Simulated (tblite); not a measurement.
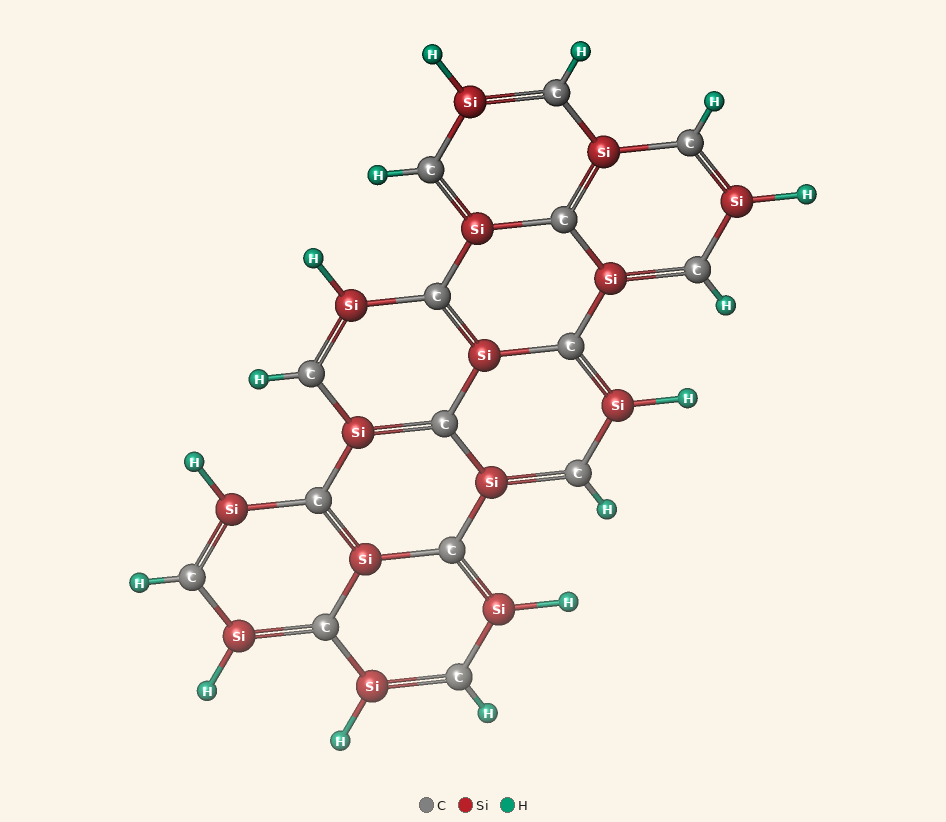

Orthographic view. Distant atoms are faded towards the background colour. Geometry: a distorted geometry made from a computed force field structure, not a minimum.

Q: Write the InChI string.

A: InChI=1S/C15H16Si15/c1-18-9-19-2-21-11-28-8-23-13-26-6-17-4-24-3-16-5-25(14(24)26)12-22-7-27(15(28)30(12)13)10(20-1)29(9)11/h1-8,16-23H

The GFN2-xTB geometry optimisation behind this (46 atoms in its input) took 8.4 s (wall time) on 2 threads of Arm Neoverse N1, with a peak memory of 0.17 GiB. The host was shared, so the time is rough.
